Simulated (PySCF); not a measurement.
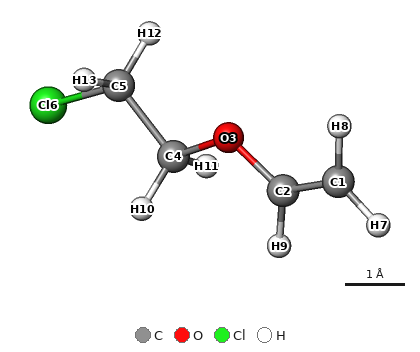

Fig. 1: The structure as given in the input (ball-and-stick view, seen at a tilt; atoms are numbered from 1 in the order of the input). Bond lengths as drawn: C–C 1.32 to 1.54 Å, C–Cl 1.79 Å, C–H 1.03 to 1.14 Å and C–O 1.32 to 1.47 Å.

## Geometry relaxation of C$_{4}$H$_{7}$ClO (charge +1) (part 1 of 4)

- system: C$_{4}$H$_{7}$ClO (2-chloroethyl vinyl ether), charge +1, multiplicity 2
- method: HF/3-21G, UHF (PySCF 2.14.0)

The atoms were displaced at random from an optimised geometry. The geometry is that of the parent species in another charge or spin state. Figures and captions count atoms from 1; the log counts them from 0 in places.

The input (calc.py)
```python
import numpy
from pyscf import gto, symm
from pyscf.hessian import thermo
from pyscf.geomopt.geometric_solver import kernel as optimise

molecule = gto.M(
    atom=[
    ('C', (-1.582492, -1.956289, 0.998424)),
    ('C', (-0.782520, -1.307298, 0.171327)),
    ('O', (-0.328222, -0.090340, 0.410475)),
    ('C', (0.591196, 0.460171, -0.601388)),
    ('C', (1.034093, 1.836545, -0.081404)),
    ('Cl', (2.122501, 2.586063, -1.282299)),
    ('H', (-1.939423, -2.887567, 0.754811)),
    ('H', (-1.847528, -1.463267, 1.944137)),
    ('H', (-0.437048, -1.762768, -0.818417)),
    ('H', (0.051114, 0.541753, -1.533217)),
    ('H', (1.484432, -0.216087, -0.721167)),
    ('H', (1.555674, 1.768884, 0.845395)),
    ('H', (0.135354, 2.503281, -0.036775)),
],
    charge=1,
    spin=1,
    basis='3-21g',
    verbose=3,
    max_memory=1860,
)

myscf = molecule.UHF()
myscf.conv_tol = 1e-10
myscf = myscf.newton()
converged, mol_eq = optimise(myscf, maxsteps=80)
print('converged:', converged)
print(mol_eq.tostring())

myscf.reset(mol_eq)
molecule = mol_eq
myscf.kernel()
e_tot = myscf.e_tot
print(f'total energy: {e_tot:.8f} hartree')
hess = myscf.Hessian().kernel()
modes = thermo.harmonic_analysis(molecule, hess)
print('frequencies (1/cm)', numpy.round(modes['freq_wavenumber'], 1))
symm.geom.TOLERANCE = 1e-3  # for the symmetry number
th = thermo.thermo(myscf, modes['freq_au'], 298.15, 101325)
thermo.dump_thermo(molecule, th)
```

Run on 1 thread of Arm Neoverse N1, 24 GiB of memory available, shared host.

Launched with:
```bash
OMP_NUM_THREADS=1 python calc.py
```

Log
```
#|     Arguments passed to driver run_optimizer():      |#
customengine              <pyscf.geomopt.geometric_solver.PySCFEngine object>
maxiter                   80
----------------------------------------------------------
Custom engine selected.
Bonds will be generated from interatomic distances less than 1.20 times sum of covalent radii
39 internal coordinates being used (instead of 39 Cartesians)
Internal coordinate system (atoms numbered from 1):
Distance 1-2
Distance 1-7
Distance 1-8
Distance 2-3
Distance 2-9
Distance 3-4
Distance 4-5
Distance 4-10
Distance 4-11
Distance 5-6
Distance 5-12
Distance 5-13
Angle 2-1-8
Angle 7-1-8
Angle 1-2-9
Angle 3-2-9
Angle 2-3-4
Angle 3-4-5
Angle 3-4-10
Angle 3-4-11
Angle 5-4-10
Angle 5-4-11
Angle 10-4-11
Angle 4-5-6
Angle 4-5-12
Angle 4-5-13
Angle 6-5-12
Angle 6-5-13
Angle 12-5-13
Out-of-Plane 1-2-7-8
Out-of-Plane 2-1-3-9
Dihedral 7-1-2-3
Dihedral 7-1-2-9
Dihedral 8-1-2-3
Dihedral 8-1-2-9
Dihedral 1-2-3-4
Dihedral 9-2-3-4
Dihedral 2-3-4-5
Dihedral 2-3-4-10
Dihedral 2-3-4-11
Dihedral 3-4-5-6
Dihedral 3-4-5-12
Dihedral 3-4-5-13
Dihedral 10-4-5-6
Dihedral 10-4-5-12
Dihedral 10-4-5-13
Dihedral 11-4-5-6
Dihedral 11-4-5-12
Dihedral 11-4-5-13
Translation-X 1-13
Translation-Y 1-13
Translation-Z 1-13
Rotation-A 1-13
Rotation-B 1-13
Rotation-C 1-13
<class 'geometric.internal.Distance'> : 12
<class 'geometric.internal.Angle'> : 17
<class 'geometric.internal.OutOfPlane'> : 2
<class 'geometric.internal.Dihedral'> : 18
<class 'geometric.internal.TranslationX'> : 1
<class 'geometric.internal.TranslationY'> : 1
<class 'geometric.internal.TranslationZ'> : 1
<class 'geometric.internal.RotationA'> : 1
<class 'geometric.internal.RotationB'> : 1
<class 'geometric.internal.RotationC'> : 1
> ===== Optimization Info: ====
> Job type: Energy minimization
> Maximum number of optimization cycles: 80
> Initial / maximum trust radius (Angstrom): 0.100 / 0.300
> Convergence Criteria:
> Will converge when all 5 criteria are reached:
>  |Delta-E| < 1.00e-06
>  RMS-Grad  < 3.00e-04
>  Max-Grad  < 4.50e-04
>  RMS-Disp  < 1.20e-03
>  Max-Disp  < 1.80e-03
> === End Optimization Info ===

Geometry optimization cycle 1
Cartesian coordinates (Angstrom)
 Atom        New coordinates             dX        dY        dZ
   C  -1.582492  -1.956289   0.998424    0.000000  0.000000 -0.000000
   C  -0.782520  -1.307298   0.171327    0.000000  0.000000  0.000000
   O  -0.328222  -0.090340   0.410475    0.000000  0.000000  0.000000
   C   0.591196   0.460171  -0.601388    0.000000  0.000000  0.000000
   C   1.034093   1.836545  -0.081404    0.000000  0.000000  0.000000
  Cl   2.122501   2.586063  -1.282299    0.000000  0.000000  0.000000
   H  -1.939423  -2.887567   0.754811    0.000000  0.000000  0.000000
   H  -1.847528  -1.463267   1.944137    0.000000  0.000000  0.000000
   H  -0.437048  -1.762768  -0.818417    0.000000  0.000000  0.000000
   H   0.051114   0.541753  -1.533217    0.000000  0.000000  0.000000
   H   1.484432  -0.216087  -0.721167   -0.000000  0.000000  0.000000
   H   1.555674   1.768884   0.845395    0.000000 -0.000000  0.000000
   H   0.135354   2.503281  -0.036775    0.000000  0.000000  0.000000

WARN: Mole.unit (angstrom) is changed to Bohr

WARN: HOMO -0.232210832902055 >= LUMO -0.232210832902055

converged SCF energy = -686.089281280375  <S^2> = 0.81832644  2S+1 = 2.0671976
--------------- SecondOrderUHF_Scanner gradients ---------------
         x                y                z
0 C     0.0284442959    -0.0228516304    -0.0709740262
1 C    -0.0612272850    -0.0335200293     0.0819961989
2 O     0.0167894744     0.0460470054    -0.0009206605
3 C    -0.0493991137    -0.0169146217     0.0154789066
4 C     0.0541959277    -0.0020573412    -0.0075177332
5 Cl    -0.0212876708    -0.0092797448     0.0229367372
6 H     0.0144181872     0.0350644546     0.0054836802
7 H     0.0000446535     0.0131353261     0.0136705441
8 H     0.0139352962    -0.0142624891    -0.0373279564
9 H     0.0010612867     0.0002755207    -0.0019329138
10 H     0.0268743992    -0.0126918431    -0.0068223610
11 H     0.0001571623     0.0002948095    -0.0069273528
12 H    -0.0240066135     0.0167605833    -0.0071430630
----------------------------------------------
cycle 1: E = -686.08928128  dE = -686.089  norm(grad) = 0.181399
Step    0 : Gradient = 5.031e-02/1.077e-01 (rms/max) Energy = -686.0892812804
Hessian Eigenvalues: 2.30000e-02 2.30000e-02 2.30000e-02 ... 4.32927e-01 6.16648e-01 6.17276e-01

Geometry optimization cycle 2
Cartesian coordinates (Angstrom)
 Atom        New coordinates             dX        dY        dZ
   C  -1.581992  -1.912855   1.035387    0.000500  0.043434  0.036963
   C  -0.763648  -1.377227   0.086589    0.018872 -0.069929 -0.084738
   O  -0.311057  -0.173179   0.318624    0.017165 -0.082839 -0.091851
   C   0.623959   0.472509  -0.648550    0.032763  0.012338 -0.047162
   C   1.002132   1.827698  -0.050015   -0.031961 -0.008847  0.031389
  Cl   2.120913   2.659239  -1.214349   -0.001588  0.073176  0.067950
   H  -2.009832  -2.866866   0.896542   -0.070409  0.020701  0.141731
   H  -1.783308  -1.337506   1.931737    0.064220  0.125761 -0.012400
   H  -0.468635  -1.880930  -0.850925   -0.031587 -0.118162 -0.032508
   H   0.104170   0.584206  -1.587668    0.053056  0.042453 -0.054451
   H   1.513377  -0.163315  -0.772771    0.028945  0.052772 -0.051604
   H   1.502418   1.724876   0.890670   -0.053256 -0.044008  0.045275
   H   0.108635   2.456433   0.014630   -0.026719 -0.046848  0.051405
converged SCF energy = -686.105762058143  <S^2> = 0.81181999  2S+1 = 2.060893
--------------- SecondOrderUHF_Scanner gradients ---------------
         x                y                z
0 C     0.0120881900    -0.0017878094    -0.0225129575
1 C    -0.0222521993    -0.0227453661     0.0224668502
2 O     0.0024289579     0.0264739132     0.0096500700
3 C    -0.0290153957    -0.0128444049     0.0111103462
4 C     0.0326660172     0.0032917825    -0.0056769302
5 Cl    -0.0120673636    -0.0050638871     0.0116555495
6 H     0.0056287777     0.0116868506    -0.0005889663
7 H     0.0000693013     0.0061998896     0.0069899196
8 H     0.0067741951    -0.0081578538    -0.0193350323
9 H     0.0022676121     0.0008611322    -0.0016718924
10 H     0.0143893506    -0.0038029546    -0.0049665354
11 H    -0.0006657407    -0.0008185366    -0.0025914746
12 H    -0.0123117025     0.0067072444    -0.0045289468
----------------------------------------------
cycle 2: E = -686.105762058  dE = -0.0164808  norm(grad) = 0.0821148
Step    1 : Displace = 1.018e-01/1.596e-01 (rms/max) Trust = 1.000e-01 (=) Grad = 2.277e-02/3.895e-02 (rms/max) E (change) = -686.1057620581 (-1.648e-02) Quality = 0.915
Hessian Eigenvalues: 2.29988e-02 2.30000e-02 2.30000e-02 ... 4.72070e-01 5.69555e-01 6.30172e-01

Geometry optimization cycle 3
Cartesian coordinates (Angstrom)
 Atom        New coordinates             dX        dY        dZ
   C  -1.664085  -2.023517   1.068434   -0.082093 -0.110662  0.033047
   C  -0.779586  -1.310132   0.207266   -0.015938  0.067095  0.120677
   O  -0.260413  -0.144352   0.285607    0.050644  0.028827 -0.033017
   C   0.672195   0.539131  -0.706676    0.048235  0.066622 -0.058126
   C   1.022437   1.873657  -0.088021    0.020305  0.045959 -0.038006
  Cl   2.200655   2.679155  -1.307245    0.079742  0.019917 -0.092896
   H  -2.019928  -3.033436   0.847602   -0.010096 -0.166570 -0.048940
   H  -1.989415  -1.556849   1.958002   -0.206107 -0.219343  0.026265
   H  -0.480306  -1.808850  -0.642891   -0.011670  0.072080  0.208034
   H   0.124205   0.642813  -1.628868    0.020035  0.058607 -0.041201
   H   1.498185  -0.103535  -0.818694   -0.015191  0.059780 -0.045923
   H   1.542171   1.755255   0.848987    0.039754  0.030379 -0.041683
   H   0.191016   2.503742   0.026399    0.082382  0.047309  0.011770
converged SCF energy = -686.09855353169  <S^2> = 0.80348262  2S+1 = 2.052786
--------------- SecondOrderUHF_Scanner gradients ---------------
         x                y                z
0 C    -0.0083990949    -0.0170492927     0.0003782300
1 C    -0.0040268778     0.0035947091     0.0070720366
2 O     0.0258505571     0.0025661058    -0.0349172565
3 C     0.0117561145    -0.0091141299     0.0073136898
4 C    -0.0171410713     0.0136929920    -0.0044909657
5 Cl     0.0036616126     0.0020185805    -0.0040375878
6 H    -0.0104037427    -0.0159382250     0.0041206093
7 H     0.0056311649    -0.0040133820    -0.0119734304
8 H    -0.0068008169     0.0264732384     0.0323312984
9 H     0.0024594987     0.0007146254    -0.0011796086
10 H    -0.0164200135     0.0111118367     0.0006518348
11 H    -0.0017323610    -0.0013726162     0.0035929454
12 H     0.0155650303    -0.0126844421     0.0011382047
----------------------------------------------
cycle 3: E = -686.098553532  dE = 0.00720853  norm(grad) = 0.0795685
Step    2 : Displace = 1.437e-01/3.020e-01 (rms/max) Trust = 1.414e-01 (+) Grad = 2.207e-02/4.352e-02 (rms/max) E (change) = -686.0985535317 (+7.209e-03) Quality = -0.622
Hessian Eigenvalues: 2.28780e-02 2.30000e-02 2.30000e-02 ... 5.28436e-01 6.20862e-01 6.57946e-01

Geometry optimization cycle 4
Cartesian coordinates (Angstrom)
 Atom        New coordinates             dX        dY        dZ
   C  -1.637586  -1.961606   1.073828    0.026500  0.061911  0.005395
   C  -0.761934  -1.351829   0.144445    0.017652 -0.041697 -0.062821
   O  -0.263356  -0.184103   0.259235   -0.002943 -0.039750 -0.026372
   C   0.669196   0.525669  -0.713401   -0.002999 -0.013462 -0.006725
   C   0.998320   1.850724  -0.063036   -0.024117 -0.022933  0.024985
  Cl   2.174325   2.695296  -1.251747   -0.026330  0.016140  0.055498
   H  -2.018725  -2.961841   0.899569    0.001203  0.071596  0.051967
   H  -1.925150  -1.436348   1.951104    0.064265  0.120502 -0.006898
   H  -0.478799  -1.887998  -0.712086    0.001507 -0.079148 -0.069196
   H   0.126066   0.640148  -1.637351    0.001862 -0.002665 -0.008482
   H   1.511592  -0.110329  -0.831900    0.013407 -0.006794 -0.013206
   H   1.512506   1.721123   0.874082   -0.029665 -0.034131  0.025095
   H   0.150676   2.474175   0.057159   -0.040340 -0.029568  0.030760
converged SCF energy = -686.108643635072  <S^2> = 0.80364938  2S+1 = 2.0529485
--------------- SecondOrderUHF_Scanner gradients ---------------
         x                y                z
0 C    -0.0061881190    -0.0053574252     0.0059227356
1 C     0.0003285761     0.0019207606    -0.0014459607
2 O     0.0140341016    -0.0000740058    -0.0185114349
3 C     0.0065166727    -0.0056832087     0.0057690795
4 C    -0.0106667644     0.0087036124    -0.0036521112
5 Cl     0.0026520643     0.0012479375    -0.0029535428
6 H    -0.0055558403    -0.0097146190     0.0012173494
7 H     0.0023157856    -0.0035104444    -0.0062751656
8 H    -0.0028280845     0.0143709242     0.0168567935
9 H     0.0019516140     0.0005194279    -0.0011080504
10 H    -0.0102281248     0.0061337067    -0.0000054748
11 H    -0.0016942058    -0.0010477643     0.0026001048
12 H     0.0093623248    -0.0075089018     0.0015856776
----------------------------------------------
cycle 4: E = -686.108643635  dE = -0.0100901  norm(grad) = 0.044307
Step    3 : Displace = 6.963e-02/1.364e-01 (rms/max) Trust = 7.071e-02 (-) Grad = 1.229e-02/2.323e-02 (rms/max) E (change) = -686.1086436351 (-1.009e-02) Quality = 1.015
Hessian Eigenvalues: 2.28783e-02 2.30000e-02 2.30000e-02 ... 5.22346e-01 6.29165e-01 6.37886e-01

Geometry optimization cycle 5
Cartesian coordinates (Angstrom)
 Atom        New coordinates             dX        dY        dZ
   C  -1.595340  -1.901185   1.053783    0.042246  0.060421 -0.020045
   C  -0.744104  -1.405341   0.066272    0.017831 -0.053512 -0.078173
   O  -0.274674  -0.229946   0.233638   -0.011317 -0.045843 -0.025597
   C   0.664838   0.504392  -0.715101   -0.004358 -0.021277 -0.001700
   C   0.970540   1.817689  -0.028448   -0.027779 -0.033034  0.034589
  Cl   2.130709   2.718793  -1.172471   -0.043616  0.023497  0.079277
   H  -2.047177  -2.869191   1.007290   -0.028452  0.092649  0.107721
   H  -1.802863  -1.274013   1.897813    0.122287  0.162335 -0.053291
   H  -0.485625  -1.973538  -0.808464   -0.006826 -0.085539 -0.096378
   H   0.124015   0.628071  -1.639068   -0.002051 -0.012077 -0.001718
   H   1.538553  -0.119044  -0.833963    0.026960 -0.008715 -0.002063
   H   1.484231   1.684315   0.905425   -0.028275 -0.036809  0.031342
   H   0.094028   2.432080   0.083197   -0.056648 -0.042095  0.026038
converged SCF energy = -686.111843536951  <S^2> = 0.80511462  2S+1 = 2.0543754
--------------- SecondOrderUHF_Scanner gradients ---------------
         x                y                z
0 C     0.0033462663    -0.0008708874    -0.0062487040
1 C     0.0021723893     0.0029389971    -0.0001604988
2 O    -0.0028366498    -0.0021878890     0.0017749878
3 C    -0.0037201851    -0.0007302892     0.0025747201
4 C     0.0033474427    -0.0001871839    -0.0013562658
5 Cl    -0.0006522615    -0.0003821258     0.0007568002
6 H    -0.0020785601     0.0012445308     0.0041484449
7 H     0.0003692826     0.0001796659    -0.0003450685
8 H    -0.0003430647    -0.0005663846    -0.0002858925
9 H     0.0001721286    -0.0000475418    -0.0004481992
10 H     0.0019192838    -0.0001643624    -0.0007794015
11 H    -0.0001868681     0.0001422531     0.0002786890
12 H    -0.0015092039     0.0006312173     0.0000903883
----------------------------------------------
cycle 5: E = -686.111843537  dE = -0.0031999  norm(grad) = 0.0121182
Step    4 : Displace = 9.680e-02/2.099e-01 (rms/max) Trust = 1.000e-01 (+) Grad = 3.361e-03/7.142e-03 (rms/max) E (change) = -686.1118435370 (-3.200e-03) Quality = 0.777
Hessian Eigenvalues: 2.28944e-02 2.29856e-02 2.30000e-02 ... 5.25538e-01 6.29070e-01 6.90373e-01

Geometry optimization cycle 6
Cartesian coordinates (Angstrom)
 Atom        New coordinates             dX        dY        dZ
   C  -1.610285  -1.903562   1.075874   -0.014945 -0.002378  0.022092
   C  -0.754941  -1.384908   0.099243   -0.010837  0.020433  0.032971
   O  -0.276125  -0.209322   0.249079   -0.001451  0.020624  0.015441
   C   0.664856   0.509680  -0.714971    0.000018  0.005288  0.000130
   C   0.981456   1.825781  -0.040746    0.010915  0.008092 -0.012298
  Cl   2.143523   2.707074  -1.202652    0.012814 -0.011718 -0.030181
   H  -1.991419  -2.890430   0.914649    0.055758 -0.021239 -0.092641
   H  -1.870421  -1.333757   1.946259   -0.067559 -0.059744  0.048447
   H  -0.491175  -1.955423  -0.773249   -0.005550  0.018114  0.035215
   H   0.116909   0.627543  -1.635006   -0.007106 -0.000527  0.004062
   H   1.528758  -0.124816  -0.828887   -0.009794 -0.005772  0.005075
   H   1.502651   1.696269   0.889406    0.018420  0.011954 -0.016019
   H   0.113346   2.448953   0.070903    0.019317  0.016873 -0.012295
converged SCF energy = -686.112005045889  <S^2> = 0.80693937  2S+1 = 2.0561511
--------------- SecondOrderUHF_Scanner gradients ---------------
         x                y                z
0 C    -0.0011195727     0.0041360937     0.0052177213
1 C    -0.0017298205    -0.0050076743    -0.0016090670
2 O     0.0005346026     0.0001335727    -0.0005761429
3 C    -0.0013326888    -0.0002695524     0.0012496549
4 C     0.0008303029     0.0000003460    -0.0006390699
5 Cl    -0.0002242998    -0.0001791747     0.0003229238
6 H     0.0031141177     0.0004354556    -0.0047486591
7 H    -0.0006782047     0.0005397717     0.0015539394
8 H     0.0004619956     0.0000232926    -0.0006185264
9 H     0.0000554866    -0.0000480350    -0.0001088349
10 H     0.0004794978    -0.0000078777    -0.0002406726
11 H    -0.0000463573     0.0000384309     0.0001437306
12 H    -0.0003450593     0.0002053510     0.0000530027
```

Cost: the PySCF run behind this (13 atoms in its input) took 2.4 min of wall time on one thread of Arm Neoverse N1. The machine was shared, so the time is rough.
